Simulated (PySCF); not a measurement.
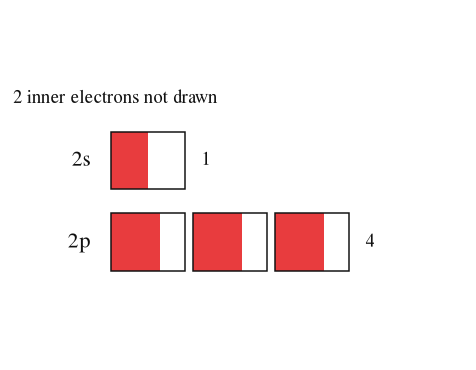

**Figure 1.** The outer shells of the nominal configuration: a box for each of the 2l + 1 orbitals, shaded by the share of the shell that is filled, with the electron count at the right.

## Atomic calculation, with input and output: N

- system: N, configuration 1s2 2s1 2p4, multiplicity 2.
- method: unrestricted HF, aug-cc-pVDZ, non-relativistic, point nucleus (PySCF)

### Input
```python
from pyscf import gto, scf, dft, mp, cc
import basis_set_exchange as bse
mol = gto.M(atom="N 0 0 0", charge=0, spin=1, symmetry="D2h",
            basis=gto.basis.parse(bse.get_basis("aug-cc-pVDZ", elements=["N"], fmt="nwchem")))
mf = scf.UHF(mol)
mf.irrep_nelec = {'Ag': (1, 2), 'B1u': (1, 0), 'B2u': (1, 1), 'B3u': (1, 0)}
mf.kernel()
```

The script is an equivalent of what the driver set up; the driver started from orbitals of its own, so the log can be shorter than this script's would be, and it computed the properties (radii, ⟨L²⟩, response) afterwards. It held the occupations shell by shell, which the script's counts by irreducible representation don't always enforce.

Hardware: 1 CPU thread, shared host.

### Log (extracts)
```
damping factor = 0
level_shift factor = 0
DIIS = <class 'pyscf.scf.diis.CDIIS'>
diis_start_cycle = 1
diis_space = 10
diis_damp = 0
SCF conv_tol = 1e-09
SCF conv_tol_grad = None
number electrons alpha = 4  beta = 3
cycle= 1 E= -53.7065141796437  delta_E= -0.00194  |g|= 0.014  |ddm|= 0.0316
cycle= 2 E= -53.706618098181  delta_E= -0.000104  |g|= 0.00329  |ddm|= 0.00782
cycle= 3 E= -53.7066253231478  delta_E= -7.22e-06  |g|= 0.00032  |ddm|= 0.00315
cycle= 4 E= -53.7066255395212  delta_E= -2.16e-07  |g|= 0.000141  |ddm|= 0.00109
cycle= 5 E= -53.7066255852328  delta_E= -4.57e-08  |g|= 2.85e-05  |ddm|= 0.000765
cycle= 6 E= -53.7066255861278  delta_E= -8.95e-10  |g|= 1.01e-05  |ddm|= 0.000117
converged SCF energy = -53.7066255861278  <S^2> = 1.754218  2S+1 = 2.8314081
```

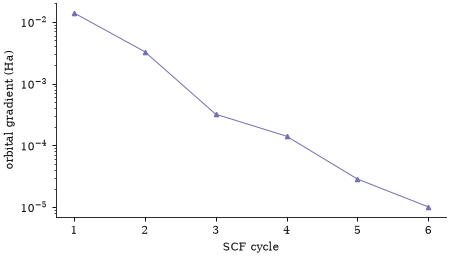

**Figure 2.** Convergence: orbital gradient against the SCF cycle. The residual falls at every step. It goes from 0.014 to 1.0×10⁻⁵ in 6 steps.

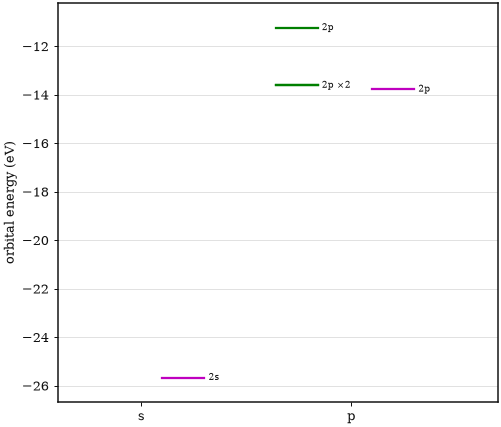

**Figure 3.** Orbital energies of the mean field, from the top down to −25.7 eV, by angular momentum, α spin at the left of each column and β at the right; ×n counts the orbitals under one label. Empty levels that the record names by l alone aren't drawn. The highest filled orbital is 2p α at −11.2 eV, the lowest empty one s α at −14.4 eV.

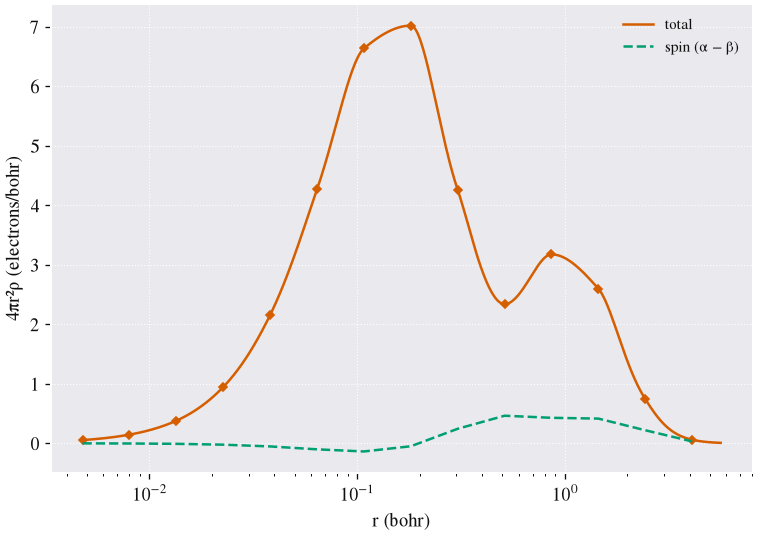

**Figure 4.** Spherically averaged radial density 4πr²ρ of the mean field and its spin part; markers are the stored points, which are sparse, and the line is a monotone interpolation between them. The largest stored value is 7.02 electrons/bohr at r = 0.18 bohr. Root-mean-square radii of the shells: 1s 0.265, 2s 1.46, 2p 1.68 bohr.

### Results in brief

| quantity | value |
| --- | --- |
| outcome | converged |
| total energy | −53.706626 hartree |
| kinetic energy | 53.625866 hartree |
| −E/T (1 by the virial theorem at the basis-set limit) | 1.0015 |
| ⟨S²⟩ | 1.754 |
| ⟨L²⟩ | 2.02 |
| SCF iterations | 6 |

### Notes

The driver held the occupations shell by shell, and empty s levels lie below the filled 2p. This is not the ground configuration of the species. ⟨S²⟩ is 1.75 where a pure state of this multiplicity has 0.75, so the determinant is spin-contaminated.
